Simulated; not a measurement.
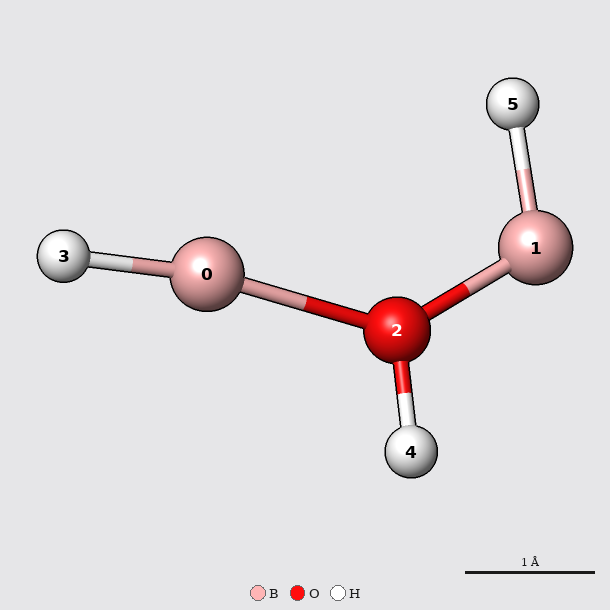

Starting geometry of the run. Atoms are numbered from 0, in the order of the input.

Input file:

```yaml
crystal:
  periodic: [false, false, false]
  atoms:
    - {symbol: B, position_ang: [-1.119076, -0.099464, -0.484119]}
    - {symbol: B, position_ang: [1.211766, -0.060759, 0.947000]}
    - {symbol: O, position_ang: [0.418507, 0.165002, -0.139653]}
    - {symbol: H, position_ang: [-2.216237, -0.217437, -0.907084]}
    - {symbol: H, position_ang: [0.842884, 0.581242, -0.906171]}
    - {symbol: H, position_ang: [0.664561, -0.555390, 1.829274]}
basis:
  gaussian: {orbitals: def2-SVP}
magnetization: {spin_polarized: true, initial_magnetization: 1}
hamiltonian: {xc: pbe, dispersion: d4}
relax: {f_tol: 0.03, max_steps: 250}
```

Command:

```sh
dft run in.yaml --threads 2 --pin off --events-out ev --progress --plain --max-ram 4352MiB
```

Result (its end):

```
mean field -3440.23664400 eV, -126.4263647908 hartree, gradient 1.9e-5 eV, S^2 0.752503; 1 other end points of the search recorded, 0 dependent functions left out
the calculation of the forces begins
reference -3440.23667478 eV, -126.4263659219 hartree; 11, 10 occupied and 46, 47 virtual orbitals, 625 factors
Total energy: -3440.30129599 eV, -126.4287407078 hartree
Atom 0 at    -0.855741    -0.459831     0.675670 Å, force    -0.000696     0.000358     0.004436 eV/Å
Atom 1 at     0.261282     0.022957    -0.343407 Å, force     0.004172     0.000061    -0.006571 eV/Å
Atom 2 at     1.181893     0.409436    -1.201857 Å, force    -0.013144    -0.010783     0.003421 eV/Å
Atom 3 at    -1.953996     0.065898     0.664782 Å, force     0.001825    -0.001149    -0.000853 eV/Å
Atom 4 at     1.778587     1.130504    -0.918747 Å, force     0.008921     0.010263     0.002041 eV/Å
Atom 5 at    -0.609620    -1.355771     1.462806 Å, force    -0.001078     0.001249    -0.002474 eV/Å
Dipole moment:     0.574048     0.417868    -0.220305 e Å
```

Run time: the calculation behind this (6 atoms in its input) took 19 s of wall time on 2 threads of Intel Xeon 6975P-C. The host was shared with other jobs. The program was a development build.
